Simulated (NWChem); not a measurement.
GaN₂H₄: energy and gradient calculation

System: GaN₂H₄, multiplicity 2.
Method: HF/STO-3G, UHF (NWChem 7.3.0).

The run did not end well. The geometry comes from this level: GFN2-xTB.

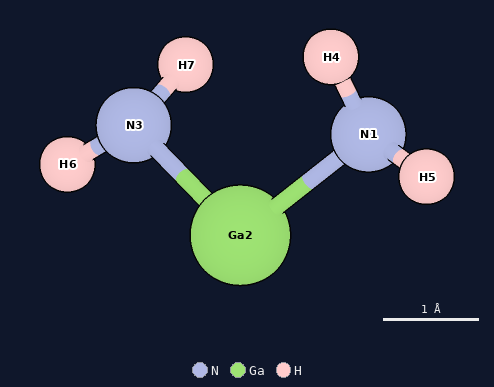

*The input geometry (ball-and-stick view, seen at a tilt; atoms are numbered from 1 in the order of the input). Sticks mark near contacts.*

Bond lengths as drawn: Ga–N 1.93 Å and H–N 1.02 Å.

**Input file**
```
START struct
TITLE "GaH4N2"
memory total 2200 mb
charge 0

GEOMETRY units angstroms noautosym nocenter noautoz
 N     -1.305270    -0.527580    -0.705100
 Ga     0.268150     0.584140    -0.824090
 N      1.267870     0.446760     0.822310
 H     -1.815620    -0.380720     0.163060
 H     -1.993830    -0.491570    -1.451960
 H      2.180410     0.889970     0.886540
 H      1.398290    -0.521010     1.109240
END

BASIS spherical bse
 N library STO-3G
 Ga library STO-3G
 H library STO-3G
END

SCF
 nopen 1
 uhf
 thresh 1e-08
 maxiter 80
 noprint "final vectors analysis"
END

TASK scf gradient
```

Run as:
```bash
nwchem struct.nw > struct.out
```

**What the program printed**
```
Northwest Computational Chemistry Package (NWChem) 7.3.0
             --------------------------------------------------------

           Job information
           ---------------

    nwchem branch   = 7.3.0
    use scalapack   = T
    input           = struct.nw
    prefix          = struct.
    data base       = ./struct.db
    status          = startup
    nproc           =        1

           Memory information
           ------------------

    heap     =     72089598 doubles =      550.0 Mbytes
    stack    =     72089595 doubles =      550.0 Mbytes
    global   =    144179200 doubles =     1100.0 Mbytes (distinct from heap & stack)
    total    =    288358393 doubles =     2200.0 Mbytes
    verify   = yes
    hardfail = no

           Directory information
           ---------------------

  0 permanent = .
  0 scratch   = .

                                NWChem Input Module
                                -------------------

                                      GaH4N2
                                      ------

 Scaling coordinates for geometry "geometry" by  1.889725989
 (inverse scale =  0.529177249)

                             Geometry "geometry" -> ""
                             -------------------------

 Output coordinates in angstroms (scale by  1.889725989 to convert to a.u.)

  No.       Tag          Charge          X              Y              Z
 ---- ---------------- ---------- -------------- -------------- --------------
    1 N                    7.0000    -1.30527000    -0.52758000    -0.70510000
    2 Ga                  31.0000     0.26815000     0.58414000    -0.82409000
    3 N                    7.0000     1.26787000     0.44676000     0.82231000
    4 H                    1.0000    -1.81562000    -0.38072000     0.16306000
    5 H                    1.0000    -1.99383000    -0.49157000    -1.45196000
    6 H                    1.0000     2.18041000     0.88997000     0.88654000
    7 H                    1.0000     1.39829000    -0.52101000     1.10924000

      Atomic Mass
      -----------

      N                 14.003070
      Ga                68.925700
      H                  1.007825

 Effective nuclear repulsion energy (a.u.)     172.8483047579

            Nuclear Dipole moment (a.u.)
            ----------------------------
        X                 Y               Z
 ---------------- ---------------- ----------------
    14.7778462033    32.1995513454   -45.3901599991

            XYZ format geometry
            -------------------
     7
 geometry
 N                    -1.30527000    -0.52758000    -0.70510000
 Ga                    0.26815000     0.58414000    -0.82409000
 N                     1.26787000     0.44676000     0.82231000
 H                    -1.81562000    -0.38072000     0.16306000
 H                    -1.99383000    -0.49157000    -1.45196000
 H                     2.18041000     0.88997000     0.88654000
 H                     1.39829000    -0.52101000     1.10924000

 ==============================================================================
                                internuclear distances
 ------------------------------------------------------------------------------
       center one      |      center two      | atomic units |  angstroms
 ------------------------------------------------------------------------------
    2 Ga               |   1 N                |     3.64758  |     1.93022
    3 N                |   2 Ga               |     3.64915  |     1.93105
    4 H                |   1 N                |     1.92319  |     1.01771
    5 H                |   1 N                |     1.92085  |     1.01647
    6 H                |   3 N                |     1.92092  |     1.01651
    7 H                |   3 N                |     1.92336  |     1.01780
 ------------------------------------------------------------------------------
                         number of included internuclear distances:          6
 ==============================================================================

 ==============================================================================
                                 internuclear angles
 ------------------------------------------------------------------------------
        center 1       |       center 2       |       center 3       |  degrees
 ------------------------------------------------------------------------------
    2 Ga               |   1 N                |   4 H                |   112.23
    2 Ga               |   1 N                |   5 H                |   119.11
    4 H                |   1 N                |   5 H                |   106.38
    1 N                |   2 Ga               |   3 N                |   109.18
    2 Ga               |   3 N                |   6 H                |   119.18
    2 Ga               |   3 N                |   7 H                |   111.98
    6 H                |   3 N                |   7 H                |   106.36
 ------------------------------------------------------------------------------
                            number of included internuclear angles:          7
 ==============================================================================

                      Basis "ao basis" -> "" (spherical)
                      -----
  [basis functions not shown]

 Summary of "ao basis" -> "" (spherical)
 ------------------------------------------------------------------------------
       Tag                 Description            Shells   Functions and Types
 ---------------- ------------------------------  ------  ---------------------
 N                           STO-3G                  3        5   2s1p
 Ga                          STO-3G                  8       18   4s3p1d
 H                           STO-3G                  1        1   1s

                                 NWChem SCF Module
                                 -----------------

                                      GaH4N2

  ao basis        = "ao basis"
  functions       =    32
  atoms           =     7
  alpha electrons =    25
  beta  electrons =    24
  charge          =   0.00
  wavefunction    = UHF
  input vectors   = atomic
  output vectors  = ./struct.movecs
  use symmetry    = F
  symmetry adapt  = F

 Summary of "ao basis" -> "ao basis" (spherical)
 ------------------------------------------------------------------------------
       Tag                 Description            Shells   Functions and Types
 ---------------- ------------------------------  ------  ---------------------
 N                           STO-3G                  3        5   2s1p
 Ga                          STO-3G                  8       18   4s3p1d
 H                           STO-3G                  1        1   1s

 Forming initial guess at       0.0s

      Superposition of Atomic Density Guess
      -------------------------------------

 Sum of atomic energies:       -2009.83391023

      Non-variational initial energy
      ------------------------------

 Total energy =   -2010.016893
 1-e energy   =   -3171.802584
 2-e energy   =     988.937386
 HOMO         =       0.011105
 LUMO         =       0.212897

 Starting SCF solution at       0.1s

 ----------------------------------------------
         Quadratically convergent UHF

 Convergence threshold     :          1.000E-08
 Maximum no. of iterations :           80
 Integral*density screening:          1.000E-10
 ----------------------------------------------

              iter       energy          gnorm     gmax       time
             ----- ------------------- --------- --------- --------
                 1    -2010.6103146997  6.38D-01  1.53D-01      0.3
                 2    -2010.6994823007  2.77D-01  1.79D-01      0.4
                 3    -2010.7574274637  2.62D-01  6.27D-02      0.7
                 4    -2010.7808462164  2.77D-02  1.24D-02      1.1
  ga_iter_lsolve: convergence stagnant ... aborting solve

 Disabled NR: increased maxiter to  90

                 5    -2010.7811142612  1.36D-02  7.40D-03      1.8
                 6    -2010.7812182999  1.90D-02  7.32D-03      2.0
                 7    -2010.7814776771  3.04D-02  1.20D-02      2.3
                 8    -2010.7826118046  8.51D-02  3.95D-02      2.7
                 9    -2010.7854853248  6.44D-02  2.42D-02      3.1
                10    -2010.7871650969  4.82D-02  2.18D-02      3.3
                11    -2010.7876643018  2.23D-02  6.11D-03      3.6
                12    -2010.7878324223  1.40D-02  7.60D-03      3.8
                13    -2010.7878657297  4.16D-03  1.43D-03      4.1
                14    -2010.7878708465  2.36D-03  7.38D-04      4.4
                15    -2010.7878720783  7.15D-04  2.27D-04      4.5
                16    -2010.7878722478  4.85D-04  2.24D-04      4.8
                17    -2010.7878724295  7.23D-04  2.17D-04      5.0
                18    -2010.7878727395  9.46D-04  2.78D-04      5.2
                19    -2010.7878736178  1.63D-03  6.52D-04      5.5
                20    -2010.7878742336  8.78D-04  2.51D-04      5.8
                21    -2010.7878744435  6.04D-04  2.33D-04      6.0
                22    -2010.7878745288  4.46D-04  2.35D-04      6.3
                23    -2010.7878745617  3.22D-04  1.84D-04      6.5
                24    -2010.7878745786  2.36D-04  1.15D-04      6.8
                25    -2010.7878746015  3.56D-04  1.66D-04      7.1
                26    -2010.7878746395  3.78D-04  2.30D-04      7.3
                27    -2010.7878746531  1.06D-04  3.10D-05      7.6
                28    -2010.7878746552  6.62D-05  4.06D-05      7.7
                29    -2010.7878746555  2.31D-05  1.43D-05      8.0
                30    -2010.7878746555  8.37D-06  3.12D-06      8.2
                31    -2010.7878746555  1.14D-05  5.94D-06      8.5
                32    -2010.7878746556  2.93D-05  1.80D-05      9.1
                33    -2010.7878746559  2.68D-05  4.53D-06      9.7
                34    -2010.7878746562  2.39D-05  1.47D-05     10.0
                35    -2010.7878746562  6.45D-06  3.53D-06     10.3
                36    -2010.7878746562  2.49D-06  1.23D-06     10.5
                37    -2010.7878746562  3.40D-06  1.59D-06     10.8
                38    -2010.7878746562  8.03D-06  3.95D-06     11.4
                39    -2010.7878746563  1.35D-05  3.09D-06     12.2
                40    -2010.7878746564  3.30D-05  1.49D-05     12.7
                41    -2010.7878746928  2.52D-03  1.19D-03     14.8
                42    -2010.7878747968  7.67D-03  3.61D-03     15.8
                43    -2010.7878748536  1.03D-02  4.83D-03     17.3
                44    -2010.7878756183  1.69D-02  7.87D-03     18.4
                45    -2010.7878776069  2.31D-02  1.05D-02     19.2
                46    -2010.7878927546  2.74D-02  1.17D-02     19.9
                47    -2010.7879668634  2.06D-02  6.70D-03     20.2
                48    -2010.7882542263  3.95D-02  1.82D-02     20.4
                49    -2010.7884185024  1.48D-02  5.23D-03     20.7
                50    -2010.7884634894  7.52D-03  2.01D-03     20.9
                51    -2010.7884785582  5.88D-03  2.31D-03     21.2
                52    -2010.7884950988  6.62D-03  1.81D-03     21.4
                53    -2010.7885208099  9.01D-03  2.60D-03     21.7
                54    -2010.7885863669  1.26D-02  5.01D-03     22.0
                55    -2010.7886370798  7.08D-03  2.04D-03     22.2
                56    -2010.7886485014  3.11D-03  7.73D-04     22.5
                57    -2010.7886517950  2.28D-03  6.76D-04     22.7
                58    -2010.7886550763  2.50D-03  6.42D-04     23.0
                59    -2010.7886591417  3.29D-03  1.09D-03     23.3
                60    -2010.7886657686  3.39D-03  8.62D-04     23.5
                61    -2010.7886699465  2.09D-03  5.37D-04     23.8
                62    -2010.7886713418  1.25D-03  3.43D-04     24.0
                63    -2010.7886717264  6.80D-04  3.08D-04     24.3
                64    -2010.7886721063  1.16D-03  3.09D-04     24.6
                65    -2010.7886729863  1.60D-03  4.16D-04     24.8
                66    -2010.7886755618  3.19D-03  7.13D-04     25.1
                67    -2010.7886814019  3.25D-03  7.14D-04     25.3
                68    -2010.7886839093  1.58D-03  3.01D-04     25.6
                69    -2010.7886845879  1.02D-03  2.91D-04     25.9
                70    -2010.7886851101  1.18D-03  3.40D-04     26.1
                71    -2010.7886860069  1.62D-03  3.92D-04     26.4
                72    -2010.7886882226  2.88D-03  7.19D-04     26.7
                73    -2010.7886964510  3.77D-03  1.22D-03     26.9
                74    -2010.7887050036  3.86D-03  8.42D-04     27.2
                75    -2010.7887094868  2.26D-03  7.56D-04     27.4
                76    -2010.7887108286  1.45D-03  4.77D-04     27.7
                77    -2010.7887115145  1.75D-03  5.58D-04     28.0
                78    -2010.7887132240  2.38D-03  4.77D-04     28.3
                79    -2010.7887163152  3.29D-03  9.05D-04     28.6
                80    -2010.7887190847  2.03D-03  6.51D-04     28.8
                81    -2010.7887200701  1.21D-03  3.76D-04     29.1
                82    -2010.7887205071  9.57D-04  2.25D-04     29.4
                83    -2010.7887209610  1.22D-03  3.76D-04     29.6
                84    -2010.7887217385  1.87D-03  6.05D-04     29.9
                85    -2010.7887231259  1.68D-03  3.87D-04     30.1
                86    -2010.7887238844  1.09D-03  3.21D-04     30.4
                87    -2010.7887241121  4.98D-04  1.66D-04     30.7
                88    -2010.7887241600  2.64D-04  7.93D-05     30.9
                89    -2010.7887241901  3.22D-04  7.15D-05     31.2
                90    -2010.7887242421  4.57D-04  1.06D-04     31.4

      Calculation failed to converge
      ------------------------------

       Final UHF  results
       ------------------

         Total SCF energy =  -2010.788724242143
      One electron energy =  -3145.765313217361
      Two electron energy =    962.128284217338
 Nuclear repulsion energy =    172.848304757880

                       Sz =      0.5000
                 Sz(Sz+1) =      0.7500
                      S^2 =      0.7508

        Time for solution =     31.3s

          Final alpha eigenvalues
          -----------------------

              1
    1 -375.4704
    2  -47.5425
    3  -42.7818
    4  -42.7809
    5  -42.7266
    6  -15.2722
    7  -15.2720
    8   -6.3842
    9   -4.5639
   10   -4.5595
   11   -4.4529
   12   -1.0728
   13   -1.0646
   14   -1.0167
   15   -0.9673
   16   -0.9222
   17   -0.9179
   18   -0.9012
   19   -0.5904
   20   -0.5677
   21   -0.5594
   22   -0.4568
   23   -0.3537
   24   -0.3358
   25   -0.2288
   26    0.1460
   27    0.3597
   28    0.3880
   29    0.7004
   30    0.7034
   31    0.7323
   32    0.7433

          Final beta eigenvalues
          ----------------------

              1
    1 -375.4700
    2  -47.5065
    3  -42.7314
    4  -42.7309
    5  -42.7195
    6  -15.2729
    7  -15.2727
    8   -6.2543
    9   -4.4201
   10   -4.3424
   11   -4.3386
   12   -1.0656
   13   -1.0498
   14   -0.9306
   15   -0.8577
   16   -0.8535
   17   -0.8290
   18   -0.5896
   19   -0.5681
   20   -0.5586
   21   -0.4659
   22   -0.3553
   23   -0.3361
   24   -0.2276
   25    0.1476
   26    0.3406
   27    0.3601
   28    0.4544
   29    0.7014
   30    0.7026
   31    0.7317
   32    0.7427

 center of mass
 --------------
 x =   0.33178027 y =   0.72291117 z =  -1.01908894

 moments of inertia (a.u.)
 ------------------
         196.260924942686         -87.476466958645         -99.796033711024
         -87.476466958645         358.402537927238           4.028400862770
         -99.796033711024           4.028400862770         282.825957956377

  Mulliken analysis of the total density
  --------------------------------------

    Atom       Charge   Shell Charges
 -----------   ------   -------------------------------------------------------
    1 N    7     7.54   2.00  1.58  3.96
    2 Ga  31    30.55   2.00  2.00  6.00  2.00  5.97  1.67  1.91  9.00
    3 N    7     7.54   2.00  1.58  3.96
    4 H    1     0.85   0.85
    5 H    1     0.83   0.83
    6 H    1     0.83   0.83
    7 H    1     0.85   0.85

  Mulliken analysis of the alpha density
  --------------------------------------

    Atom       Charge   Shell Charges
 -----------   ------   -------------------------------------------------------
    1 N    7     3.76   1.00  0.79  1.97
    2 Ga  31    15.79   1.00  1.00  3.00  1.00  2.99  0.83  0.98  4.99
    3 N    7     3.76   1.00  0.79  1.97
    4 H    1     0.43   0.43
    5 H    1     0.42   0.42
    6 H    1     0.42   0.42
    7 H    1     0.43   0.43

   Mulliken analysis of the beta density
   -------------------------------------

    Atom       Charge   Shell Charges
 -----------   ------   -------------------------------------------------------
    1 N    7     3.78   1.00  0.79  1.99
    2 Ga  31    14.76   1.00  1.00  3.00  1.00  2.98  0.84  0.93  4.01
    3 N    7     3.78   1.00  0.79  1.99
    4 H    1     0.43   0.43
    5 H    1     0.42   0.42
    6 H    1     0.42   0.42
    7 H    1     0.43   0.43

   Mulliken analysis of the spin density
   -------------------------------------

    Atom       Charge   Shell Charges
 -----------   ------   -------------------------------------------------------
    1 N    7    -0.02  -0.00 -0.00 -0.02
    2 Ga  31     1.04  -0.00 -0.00  0.00  0.00  0.00 -0.00  0.05  0.99
    3 N    7    -0.02  -0.00 -0.00 -0.02
    4 H    1     0.00   0.00
    5 H    1     0.00   0.00
    6 H    1     0.00   0.00
    7 H    1     0.00   0.00

       Multipole analysis of the density wrt the origin
       ------------------------------------------------

     L   x y z        total         alpha         beta         nuclear
     -   - - -        -----         -----         ----         -------
     0   0 0 0      0.000000    -25.000000    -24.000000     49.000000

     1   1 0 0     -0.132906     -7.720192     -7.190560     14.777846
     1   0 1 0     -0.287325    -16.813193    -15.673683     32.199551
     1   0 0 1      0.403203     23.702968     22.090396    -45.390160

     2   2 0 0    -17.575633    -79.329113    -78.906610    140.660090
     2   1 1 0     -1.820113    -30.712510    -30.117845     59.010242
     2   1 0 1      1.254057    -22.104338    -22.969348     46.327742
     2   0 2 0    -22.900692    -39.611028    -38.189202     54.899538
     2   0 1 1      1.171032     17.379065     15.519338    -31.727371
     2   0 0 2    -24.166412    -73.125947    -70.376561    119.336096

 ------------------------------------------------------------------------
 scf_gradient: scf energy failed                   0
 ------------------------------------------------------------------------
 ------------------------------------------------------------------------
  current input line :
    30: TASK scf gradient
 ------------------------------------------------------------------------
 ------------------------------------------------------------------------
 This type of error is most commonly associated with calculations not reaching convergence criteria
 ------------------------------------------------------------------------

0:scf_gradient: scf energy failed:Received an Error in Communication
  Errorcode: -1
```

**What the run reported**

| quantity | value |
| --- | --- |
| outcome | not converged |
| basis functions | 32 |
| hardware | 1 thread of Intel Xeon (Granite Rapids), 16 GiB of memory available, shared host |
| wall time | 32 s |
| peak memory | 0.094 GiB |

**Diagnosis**

The run did not converge. Its last values are not results. Notes on the run: scf_gradient: scf energy failed.
